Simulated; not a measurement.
# Simulated STM of Au(100)-(2x1)-As, hollow site, part 3 of 3

Aim: Tersoff-Hamann images and vacuum spectra of Au(100)-(2x1)-As, hollow site.

Plane-wave DFT, LDA, built-in PAW (the session's first sound run).

So far, work function, upper face (eV): step 2 (relaxation) 4.84; step 3 (images and spectra) 4.82.

## (4) Another functional: hamiltonian.xc = "rpbe"

This step: plane-wave DFT, RPBE, built-in PAW; Tersoff-Hamann images, but for the change named below.

The geometry is kept and the functional is RPBE; other changes against the main runs: but for the change named below files.

input.yaml

```yaml
crystal:
  lattice:
    - [5.7699913345, 0.0, 0.0]
    - [0.0, 2.8849956672, 0.0]
    - [0.0, 0.0, 24.7327616067]
  atoms:
    - { symbol: Au, position: [0.25, 0.5, 0.3436737124] }
    - { symbol: Au, position: [0.75, 0.5, 0.3436737124] }
    - { symbol: Au, position: [0.0, 0.0, 0.4261554034] }
    - { symbol: Au, position: [0.5, 0.0, 0.4261554034] }
    - { symbol: Au, position: [0.25, 0.5, 0.5054656304] }
    - { symbol: Au, position: [0.75, 0.5, 0.508134802] }
    - { symbol: Au, position: [-0.0108240884, 0.0, 0.5893691166] }
    - { symbol: Au, position: [0.5108240884, 0.0, 0.5893691166] }
    - { symbol: As, position: [0.25, 0.5, 0.6521370203] }
kpoints:
  mp_grid: { grid: [10, 20, 1] }
hamiltonian:
  xc: rpbe
scf:
  occupations: { method: fermi_dirac, width: 0.05 }
  convergence: { dr2_threshold: 1.0e-09 }
  n_extra_bands: 20
efield:
  axis: 3
  dipole_correction: true
  ramp_position: 0.97
  ramp_width: 0.06
output:
  band_densities: [{ e_range: [-0.4, 0] }, { e_range: [0, 0.4] }]
  write_potential: true
  write_density: true
  volumetric_format: npy
```

Run with:

```
dft run input.yaml --threads 4 --pin off --max-ram 6144MiB --backend cpu --events-out ev --progress --plain --runs-dir out
```

Numbers of over 12 decimals in the logs are rounded to 6 here.

Output:

```text
[...]
Crystal: 9 atoms, lattice volume = 411.711 Å³
Basis set: ecut = 420 eV, 8085 PW (Γ)
Bands: 104, of which v1, the nominal top of the filled ones, is band 84 counted from 1 (83 counted from 0)
Symmetry: 4 space group operations
[...]
k-points: 66 of 200
[...]
SCF iter   1: F=—  HF=-110168.197632 eV  |F-HF|=—  |Δ(HF+E_count)|=         —  Δρ=3.73e-3  dr2=9.46e-1  ethr=1.77e-3  p=0.011 e·Å  D=4.67e-3 V/Å  ΔV_dip=-0.12 eV  dr2_dipole=4.25e-1  V_vac-E_F(+/−)=4.45/4.57 eV  ⟨swp⟩=7.6  Hψ=28943  notcnv=0  defer=439
[...]
SCF iter  10: F=-110168.171739 eV  HF=-110168.171739 eV  |F-HF|=9.60e-10  |Δ(HF+E_count)|=   3.06e-9  Δρ=2.57e-7  dr2=3.02e-10  ethr=1.00e-12  p=0.045 e·Å  D=1.98e-2 V/Å  ΔV_dip=-0.49 eV  dr2_dipole=1.42e-13  V_vac-E_F(+/−)=4.46/4.95 eV  ⟨swp⟩=16.7  Hψ=29711  notcnv=0
SCF 1 converged in 10 iterations: F = -110168.171739 eV  dr2 = 3.02e-10
[...]
SCF converged after 10 iterations
Free energy (F): -110168.171739 eV
[...]
Internal energy: -110168.145946 eV  (E = F + TS)
E sigma→0 (E₀):  -110168.158843 eV
Entropy (-TS):   -0.025792 eV (-2.866 meV/atom)
Fermi energy:    4.518554 eV
Dipole field:    D = 0.019822 V/Å  (p = 0.045101 e·Å, saw-weighted, corrected)
Work function:   Φ+ = 4.4595 eV   Φ− = 4.9498 eV
[...]
--- Band table (eV; the first three rows and the last of 66) ---
  k-point 0: bands = [... 80 lower, 2.6524, 2.9489, 3.1574, 3.9286, 4.0926, 4.3372, 4.7008, 5.7107, ... 16 higher]
  k-point 1: bands = [... 80 lower, 2.6389, 3.0569, 3.2197, 4.0500, 4.2027, 4.4093, 4.8063, 5.8631, ... 16 higher]
  k-point 2: bands = [... 80 lower, 2.6846, 3.3129, 3.3289, 4.3218, 4.4558, 4.6418, 5.1330, 6.2634, ... 16 higher]
  k-point 65: bands = [... 80 lower, 4.7571, 4.9579, 5.2686, 5.6668, 5.7307, 6.0856, 6.7656, 7.2827, ... 16 higher]
--- Band densities, each state counted as filled ---
  window                                       electrons  max residual (eV)  cut levels
  e_range: [-0.4, 0]                            1.160000             4.7e-6           0
  e_range: [0, 0.4]                             1.180000             3.5e-5           0
```

Run time: 3.1 min. Hardware: 4 threads of Arm Neoverse N1, shared host; peak memory 3.1 GiB; 12 min of CPU time.

Numbers from this step:

```yaml
energy_at_zero_smearing: -110168.1588 eV
work_function_upper_face: 4.459 eV
work_function_lower_face: 4.950 eV
dipole_along_the_normal: 0.04510 e·Å
decay_constant_at_minus_0p4_v: 1.227 Å⁻¹
decay_constant_at_plus_0p4_v: 1.230 Å⁻¹
step_between_the_vacuum_levels: -0.4903 eV
```

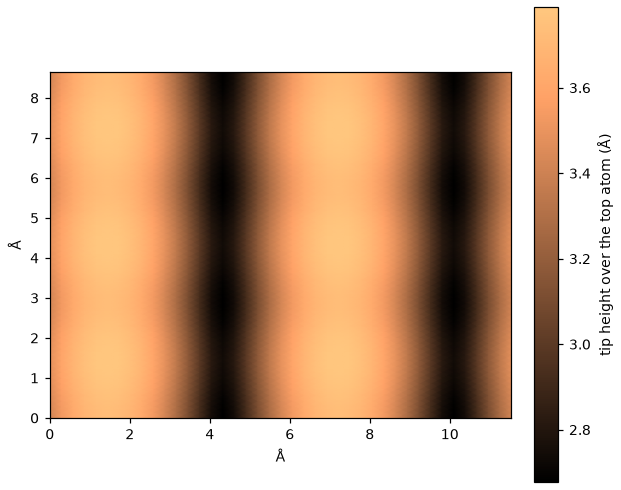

Tip height over the top atom over a1 and a2. Constant current at the density 1.253e-05 e/Å^3, sample bias -0.4 V. The cell is repeated, with its origin at the lower left corner.

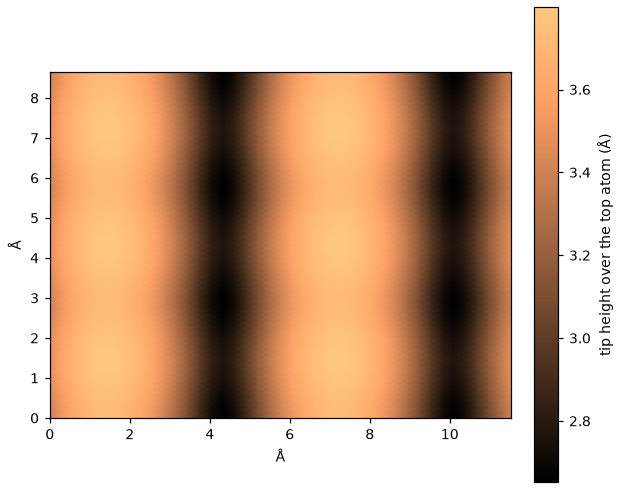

Tip height over the top atom over a1 and a2. Constant current at the density 1.434e-05 e/Å^3, sample bias +0.4 V. The cell is repeated, with its origin at the lower left corner.

The work function comes to 4.46 eV, -0.36 eV from the first level.

## (5) Another functional: hamiltonian.xc = "pbe"

This step: plane-wave DFT, PBE, built-in PAW; Tersoff-Hamann images, but for the change named below.

The geometry is kept and the functional is PBE; other changes against the main runs: but for the change named below files.

Edit input.yaml of step 4 so:

```diff
@@ -18,3 +18,3 @@
 hamiltonian:
-  xc: rpbe
+  xc: pbe
 scf:
```

Output:

```text
[...]
Crystal: 9 atoms, lattice volume = 411.711 Å³
Basis set: ecut = 420 eV, 8085 PW (Γ)
Bands: 104, of which v1, the nominal top of the filled ones, is band 84 counted from 1 (83 counted from 0)
Symmetry: 4 space group operations
[...]
k-points: 66 of 200
[...]
SCF iter   1: F=—  HF=-110049.010305 eV  |F-HF|=—  |Δ(HF+E_count)|=         —  Δρ=3.21e-3  dr2=1.02e0  ethr=1.77e-3  p=0.011 e·Å  D=4.67e-3 V/Å  ΔV_dip=-0.12 eV  dr2_dipole=4.70e-1  V_vac-E_F(+/−)=4.54/4.66 eV  ⟨swp⟩=7.7  Hψ=29306  notcnv=0  defer=454
[...]
SCF iter  10: F=-110048.981144 eV  HF=-110048.981144 eV  |F-HF|=1.31e-9  |Δ(HF+E_count)|=   2.47e-9  Δρ=2.10e-7  dr2=1.67e-10  ethr=1.00e-12  p=0.053 e·Å  D=2.34e-2 V/Å  ΔV_dip=-0.58 eV  dr2_dipole=6.84e-13  V_vac-E_F(+/−)=4.56/5.14 eV  ⟨swp⟩=16.6  Hψ=30253  notcnv=0
SCF 1 converged in 10 iterations: F = -110048.981144 eV  dr2 = 1.67e-10
[...]
SCF converged after 10 iterations
Free energy (F): -110048.981144 eV
[...]
Internal energy: -110048.955249 eV  (E = F + TS)
E sigma→0 (E₀):  -110048.968196 eV
Entropy (-TS):   -0.025895 eV (-2.877 meV/atom)
Fermi energy:    4.386658 eV
Dipole field:    D = 0.023408 V/Å  (p = 0.053260 e·Å, saw-weighted, corrected)
Work function:   Φ+ = 4.5567 eV   Φ− = 5.1357 eV
[...]
--- Band table (eV; the first three rows and the last of 66) ---
  k-point 0: bands = [... 80 lower, 2.5497, 2.8301, 3.0388, 3.7967, 3.9372, 4.2130, 4.5625, 5.5597, ... 16 higher]
  k-point 1: bands = [... 80 lower, 2.5374, 2.9368, 3.1023, 3.9194, 4.0482, 4.2851, 4.6673, 5.7145, ... 16 higher]
  k-point 2: bands = [... 80 lower, 2.5822, 3.1891, 3.2116, 4.1923, 4.3070, 4.5129, 4.9937, 6.1202, ... 16 higher]
  k-point 65: bands = [... 80 lower, 4.6327, 4.8221, 5.1337, 5.5363, 5.6018, 5.9409, 6.6257, 7.1391, ... 16 higher]
--- Band densities, each state counted as filled ---
  window                                       electrons  max residual (eV)  cut levels
  e_range: [-0.4, 0]                            1.160000             2.4e-6           0
  e_range: [0, 0.4]                             1.220000             2.8e-5           0
```

Elapsed: 3.1 min, on 4 threads; peak memory 3.1 GiB; 12 min of CPU time.

Numbers from this step:

* energy at zero smearing: -110048.9682 eV
* work function, upper face: 4.557 eV
* work function, lower face: 5.136 eV
* dipole along the normal: 0.05326 e·Å
* decay constant at -0.4 V: 1.244 Å⁻¹
* decay constant at +0.4 V: 1.244 Å⁻¹
* step between the vacuum levels: -0.5790 eV

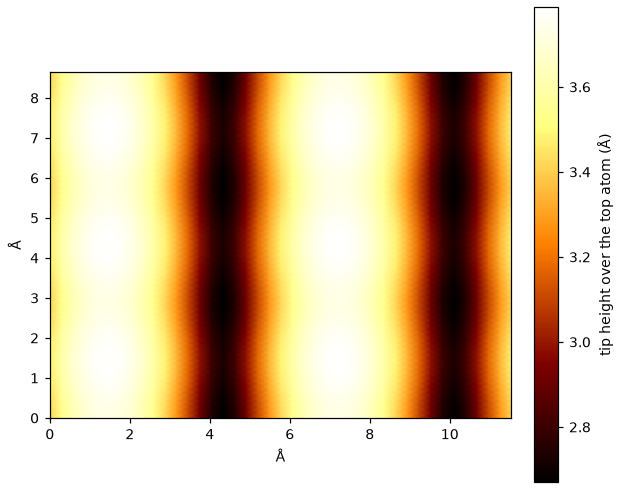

Tip height over the top atom over a1 and a2. Constant current at the density 1.127e-05 e/Å^3, sample bias -0.4 V. The cell is repeated, with its origin at the lower left corner.

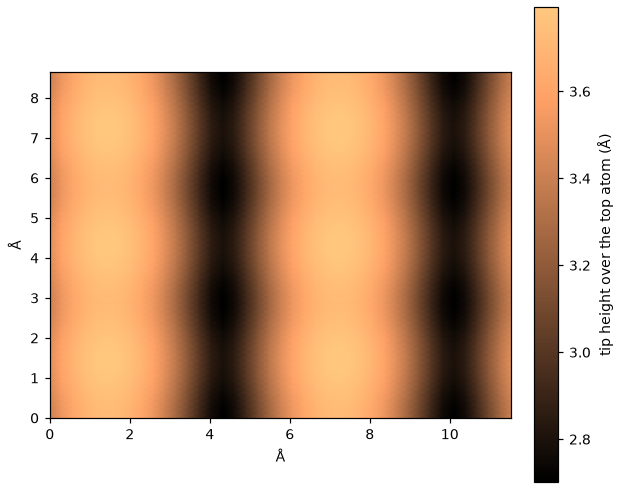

Tip height over the top atom over a1 and a2. Constant current at the density 1.311e-05 e/Å^3, sample bias +0.4 V. The cell is repeated, with its origin at the lower left corner.

The work function comes to 4.56 eV, -0.26 eV from the first level.

## (6) The same run with other settings

This step: plane-wave DFT, LDA, built-in PAW; Tersoff-Hamann images.

A run with a changed input: it repeats the earlier run that gave the images with kpoints.mp_grid.grid from [10, 20, 1] to [3, 5, 1]; its output block differs too.

Edit input.yaml of step 5 so:

```diff
@@ -16,5 +16,5 @@
 kpoints:
-  mp_grid: { grid: [10, 20, 1] }
+  mp_grid: { grid: [3, 5, 1] }
 hamiltonian:
-  xc: pbe
+  xc: lda
 scf:
```

Output:

```text
[...]
Crystal: 9 atoms, lattice volume = 411.711 Å³
Basis set: ecut = 420 eV, 8085 PW (Γ)
Bands: 104, of which v1, the nominal top of the filled ones, is band 84 counted from 1 (83 counted from 0)
Symmetry: 4 space group operations
[...]
k-points: 6 of 15
[...]
SCF iter   1: F=—  HF=-107691.077895 eV  |F-HF|=—  |Δ(HF+E_count)|=         —  Δρ=6.08e-3  dr2=1.74e0  ethr=1.77e-3  p=0.011 e·Å  D=4.67e-3 V/Å  ΔV_dip=-0.12 eV  dr2_dipole=8.74e-1  V_vac-E_F(+/−)=4.91/5.03 eV  ⟨swp⟩=8.2  Hψ=2773  notcnv=0  defer=43
[...]
SCF iter  11: F=-107690.990003 eV  HF=-107690.990003 eV  |F-HF|=1.70e-9  |Δ(HF+E_count)|=   4.38e-9  Δρ=3.59e-7  dr2=6.73e-10  ethr=1.00e-12  p=0.070 e·Å  D=3.08e-2 V/Å  ΔV_dip=-0.76 eV  dr2_dipole=4.10e-12  V_vac-E_F(+/−)=4.81/5.58 eV  ⟨swp⟩=15.7  Hψ=3141  notcnv=0
SCF 1 converged in 11 iterations: F = -107690.990003 eV  dr2 = 6.73e-10
[...]
SCF converged after 11 iterations
Free energy (F): -107690.990003 eV
[...]
Internal energy: -107690.966183 eV  (E = F + TS)
E sigma→0 (E₀):  -107690.978093 eV
Entropy (-TS):   -0.023820 eV (-2.647 meV/atom)
Fermi energy:    4.011476 eV
Dipole field:    D = 0.030814 V/Å  (p = 0.070110 e·Å, saw-weighted, corrected)
Work function:   Φ+ = 4.8142 eV   Φ− = 5.5764 eV
[...]
--- Band table (eV; the first three rows and the last of 6) ---
  k-point 0: bands = [... 80 lower, 2.2604, 2.4920, 2.7126, 3.4471, 3.5596, 3.8691, 4.1781, 5.1846, ... 16 higher]
  k-point 1: bands = [... 80 lower, 2.3367, 3.1538, 3.4880, 4.4596, 4.4848, 4.8247, 5.1809, 5.7603, ... 16 higher]
  k-point 2: bands = [... 80 lower, 2.7135, 3.8348, 3.9222, 5.2628, 5.7399, 6.1568, 6.4793, 7.1648, ... 16 higher]
  k-point 5: bands = [... 80 lower, 2.7950, 3.3820, 4.0756, 4.6491, 5.6630, 6.0047, 6.6609, 6.8746, ... 16 higher]
--- Band densities, each state counted as filled ---
  window                                       electrons  max residual (eV)  cut levels
  e_range: [-0.4, 0]                            1.200000             2.1e-6           0
  e_range: [0, 0.4]                             0.666667             4.2e-6           0
```

It took 18 s on 4 threads; peak memory 1.1 GiB; 69 s of CPU time.

```
                                      quantity  this run  earlier run  difference
                work function, upper face (eV)     4.814        4.815     -0.0011
                work function, lower face (eV)     5.576        5.560       0.017
                 dipole along the normal (e·Å)   0.07011      0.06847      0.0016
                decay constant at -0.4 V (Å⁻¹)     1.350        1.283       0.067
corrugation at -0.4 V, setpoint from 3.5 Å (Å)    0.6890        1.082       -0.39
                decay constant at +0.4 V (Å⁻¹)     1.445        1.282        0.16
corrugation at +0.4 V, setpoint from 3.5 Å (Å)    0.2745        1.088       -0.81
```

What moves beyond 0.01 in its unit (for the dipole 0.5 % and 5e-5 e·Å, for corrugations under 0.1 Å a tenth of their size): corrugation at +0.4 V, setpoint from 3.5 Å (-0.814 Å), corrugation at -0.4 V, setpoint from 3.5 Å (-0.393 Å), decay constant at +0.4 V (+0.163 Å⁻¹), decay constant at -0.4 V (+0.0671 Å⁻¹) and dipole along the normal (+0.00164 e·Å), among others.

The change shows in the results, which are not taken further.

## (7) The same run with other settings

An input spoilt on purpose, to show how the run answers: it repeats the earlier run that gave the images with efield.amplitude to 1.5, and scf.max_iter set to 50; its output block differs too.

Edit input.yaml of step 6 so:

```diff
@@ -16,3 +16,3 @@
 kpoints:
-  mp_grid: { grid: [3, 5, 1] }
+  mp_grid: { grid: [10, 20, 1] }
 hamiltonian:
@@ -23,2 +23,3 @@
   n_extra_bands: 20
+  max_iter: 50
 efield:
@@ -28,2 +29,3 @@
   ramp_width: 0.06
+  amplitude: 1.5
 output:
```

Output:

```text
[...]
Crystal: 9 atoms, lattice volume = 411.711 Å³
Basis set: ecut = 420 eV, 8085 PW (Γ)
Bands: 104, of which v1, the nominal top of the filled ones, is band 84 counted from 1 (83 counted from 0)
Symmetry: 4 space group operations
[...]
k-points: 66 of 200
[...]
SCF iter   1: F=—  HF=-107695.428792 eV  |F-HF|=—  |Δ(HF+E_count)|=         —  Δρ=4.61e-2  dr2=2.16e1  ethr=3.10e-3  p=1.788 e·Å  D=7.86e-1 V/Å  ΔV_dip=-19.43 eV  dr2_dipole=7.54e0  V_vac-E_F(+/−)=13.78/3.82 eV  ⟨swp⟩=9.7  Hψ=35169  notcnv=0  defer=433
[...]
SCF iter  12: F=-107692.065128 eV  HF=-107692.065128 eV  |F-HF|=3.35e-10  |Δ(HF+E_count)|=   2.60e-9  Δρ=2.78e-7  dr2=3.37e-10  ethr=1.00e-12  p=1.463 e·Å  D=6.43e-1 V/Å  ΔV_dip=-15.91 eV  dr2_dipole=1.13e-11  V_vac-E_F(+/−)=14.25/1.28 eV  ⟨swp⟩=18.5  Hψ=33959  notcnv=0
WARN: efield: at this solve's end the planar-averaged density reaches 7.04e-5 e/Å³ inside the ramp window [0.9296, 0.1634] (bound 1e-5 e/Å³); the window's nearer edge stands 4.46 Å from this solve's nearest atom along the axis. Its free energy, forces, stress, dipole, levels and responses can be off, and this figure does not tell by how much. A short vacuum, a low `basis.ecutwfc` or `basis.ecutrho_ratio` and negative occupations (`scf.occupations.method`) can put density there. See the manual's quickstart, § The vacuum guard
SCF 1 converged in 12 iterations: F = -107692.065128 eV  dr2 = 3.37e-10
[...]
SCF converged after 12 iterations
Free energy (F): -107692.065128 eV
[...]
Internal energy: -107692.039417 eV  (E = F + TS)
E sigma→0 (E₀):  -107692.052272 eV
Entropy (-TS):   -0.025711 eV (-2.857 meV/atom)
Fermi energy:    3.647649 eV
Dipole field:    D = 0.643204 V/Å  (p = 1.463457 e·Å, saw-weighted, corrected)
Work function:   not extracted (applied field tilts the vacuum); planar V_es + V_field profile in the machine report
[...]
Vacuum region:   at the solve's end the planar-averaged density reaches 7.04e-5 e/Å³ inside the ramp window [0.9296, 0.1634] (bound 1e-5 e/Å³)
[...]
--- Band table (eV; the first three rows and the last of 66) ---
  k-point 0: bands = [... 80 lower, 1.8321, 2.1847, 2.3871, 3.0552, 3.0641, 3.4511, 3.7435, 4.5800, ... 16 higher]
  k-point 1: bands = [... 80 lower, 1.8184, 2.2907, 2.4545, 3.1836, 3.1838, 3.5245, 3.8456, 4.7282, ... 16 higher]
  k-point 2: bands = [... 80 lower, 1.8655, 2.5373, 2.5652, 3.4610, 3.4637, 3.7447, 4.1755, 5.1077, ... 16 higher]
  k-point 65: bands = [... 80 lower, 3.9690, 4.0661, 4.3764, 4.7686, 4.8729, 5.1694, 5.8553, 6.3277, ... 16 higher]
--- Band densities, each state counted as filled ---
  window                                       electrons  max residual (eV)  cut levels
  e_range: [-0.4, 0]                            1.100000             4.0e-6           0
  e_range: [0, 0.4]                             1.240000             4.6e-5           0
```

The job ended after 3.8 min (4 threads; peak memory 3 GiB).

```csv
quantity,this run,earlier run,difference
dipole along the normal (e·Å),1.463,0.06847,1.4
decay constant at -0.4 V (Å⁻¹),1.759,1.283,0.48
"corrugation at -0.4 V, setpoint from 3.5 Å (Å)",0.9435,1.082,-0.14
decay constant at +0.4 V (Å⁻¹),1.773,1.282,0.49
"corrugation at +0.4 V, setpoint from 3.5 Å (Å)",0.9509,1.088,-0.14
```

The applied field differs between the two, so the dipoles differ in any case.

Besides the dipole, what moves beyond 0.01 in its unit (for the dipole 0.5 % and 5e-5 e·Å, for corrugations under 0.1 Å a tenth of their size): decay constant at +0.4 V (+0.491 Å⁻¹), decay constant at -0.4 V (+0.476 Å⁻¹), corrugation at -0.4 V, setpoint from 3.5 Å (-0.139 Å) and corrugation at +0.4 V, setpoint from 3.5 Å (-0.137 Å).

In so strong a field the program warns of density in the ramp of the sawtooth; these numbers are not the system's.

## (8) Outcome

| Quantity | Value |
| --- | --- |
| work function | 4.82 eV |
| filled states, sample bias -0.05 V, setpoint the mean density at 3.5 Å | corrugation 0.84 Å, highest over As |
| filled states, sample bias -0.4 V, setpoint the mean density at 3.5 Å | corrugation 1.1 Å, highest over As |
| filled states, sample bias -1.2 V, setpoint the mean density at 3.5 Å | corrugation 1.1 Å, highest over As |
| empty states, sample bias +0.05 V, setpoint the mean density at 3.5 Å | corrugation 1.7 Å, highest 1.4 Å off the nearest upper atom (As) |
| empty states, sample bias +0.4 V, setpoint the mean density at 3.5 Å | corrugation 1.1 Å, highest over As |
| empty states, sample bias +1.2 V, setpoint the mean density at 3.5 Å | corrugation 1.1 Å, highest over As |

What this shows: The bright spots lie over As in the filled states and over a site between the upper atoms or, by bias and height, over As in the empty states, with corrugations from 0.84 to 1.7 Å. Between 3 and 5 Å the density falls as exp(−2κz) with κ from 1.16 to 1.38 Å⁻¹, so the current drops by a factor of 10 to 16 per ångström. Windows of 0.1 eV or less hold few states of the mesh, so their images are sensitive to sampling. The Tersoff-Hamann model takes an s-wave tip and leaves out forces between tip and sample. The in-plane cell was held at the value typed in, not relaxed. Spin-orbit coupling is left out, which matters for the bands of elements this heavy.

[Logs are printed without paths, hosts, clocks, repeated set-up lines and the standing remarks that a program may print on its own settings, such as how far it seeks lower states.]

[Hosts, paths, dates, database ids (printed as entryN), source tags and the programs' standing remarks are cut or masked in the printed files.]
